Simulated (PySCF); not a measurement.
## C$_{3}$H$_{5}$Cl$_{3}$OSi: NMR shielding calculation

C$_{3}$H$_{5}$Cl$_{3}$OSi, SMILES C=C(O[SiH3])C(Cl)(Cl)Cl, computed with GIAO PBE0/pcSseg-1 NMR shielding, non-relativistic, gas phase (PySCF 2.14.0).

The run did not end well. The geometry comes from this level: GFN2-xTB.

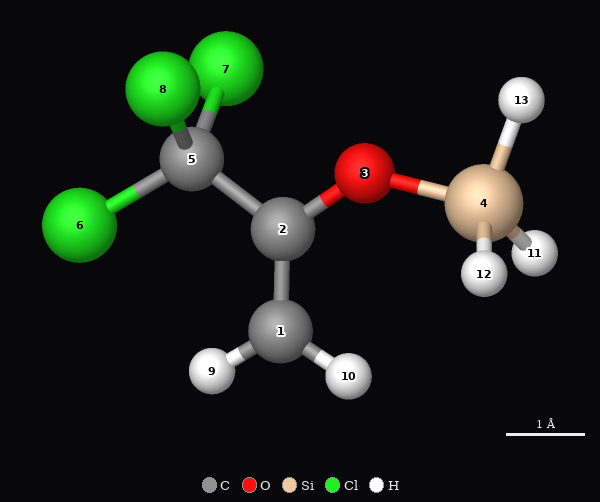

**Figure 1.** The structure as given in the input (ball-and-stick view, seen at a tilt; atoms are numbered from 1 in the order of the input). Bond lengths as drawn: C–C 1.32 to 1.51 Å, C–Cl 1.76 to 1.78 Å, C–H 1.07 Å, C–O 1.34 Å, H–Si 1.45 to 1.46 Å and O–Si 1.64 Å.

Input:
```
{"job": {"kind": "nmr", "xc": "PBE0", "basis": "pcSseg-1", "pop": false, "scf": {"max_cycle": 1}}, "charge": 0, "multiplicity": 1}
C     -0.707460    -0.610393    -1.252279
C     -0.521138     0.006253    -0.094820
O      0.654350     0.191763     0.512511
Si     2.195456    -0.198478     0.120380
C     -1.632495     0.605496     0.732836
Cl    -3.229148     0.408357     0.020272
Cl    -1.320149     2.349343     0.940278
Cl    -1.634153    -0.163158     2.342358
H     -1.681757    -0.725310    -1.684303
H      0.131416    -1.013363    -1.789076
H      2.564814     0.452011    -1.137140
H      2.320380    -1.649214    -0.021228
H      2.855495     0.347181     1.292482
```

The first line tells a small driver script what to run in PySCF; the rest is the geometry in Å.

Hardware: 1 CPU thread, shared host.

Command:
```bash
OMP_NUM_THREADS=1 python <driver script> task.json out
```

Log:
```
final grid: 118856 points
cycle   1  E = -1861.5871236063  dE =  1.216e+00  |g| = 8.382e-01  |ddm| = 3.598e+00
SCF not converged, last energy = -1861.5871236063
```

What the run reported:

```json
{"quantity": "outcome", "value": "not converged"}
{"quantity": "total energy", "value": "−1861.587124 hartree"}
{"quantity": "HOMO", "value": "−8.11 eV"}
{"quantity": "LUMO", "value": "−1.97 eV"}
{"quantity": "dipole moment", "value": "4.20 D"}
{"quantity": "wall time", "value": "4 s"}
{"quantity": "peak memory", "value": "0.79 GiB"}
```

Some settings of this run were drawn to be unusual or wrong. The run did not converge. At least one of its steps failed, so the values that rest on that step are not results.

Hardware used: one thread of Arm Neoverse V2. The machine was shared with other jobs.
